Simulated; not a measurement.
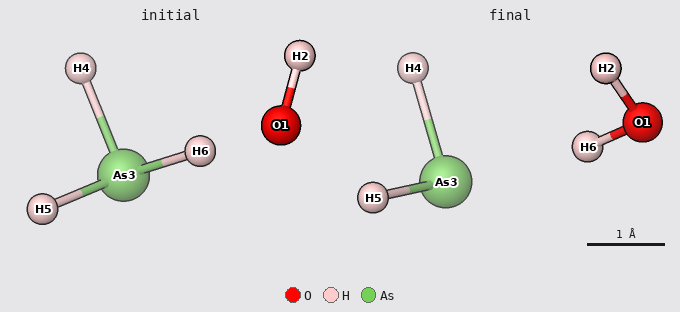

The structure of AsH4O (charge −1) (coarse preliminary run) before (left) and after (right) a relaxation, at one scale.

The picture is a ball-and-stick view, seen at a tilt.

These are results of an electronic-structure code, RKS PBE-D4/def2-SVPD, not measurements. Settings: force threshold 0.03 eV/Å; at most 250 steps.

Summarise the run.

The atom that moves furthest after the best rigid fit is H6 (0.64 Å). Largest moves by element: H 0.64 Å, O 0.41 Å, As 0.26 Å. Near-neighbour distances that change, for instance: As3–H6 1.547 → 2.344 Å, O1–H6 1.554 → 1.023 Å, As3–H4 1.510 → 1.554 Å, O1–H2 0.962 → 0.974 Å. New bonds form: O1–H6 (1.55 → 1.02 Å). Bonds break: As3–H6 (1.55 → 2.34 Å). The optimiser took 10 steps. The run took of the order of 22 core-seconds on a shared host.
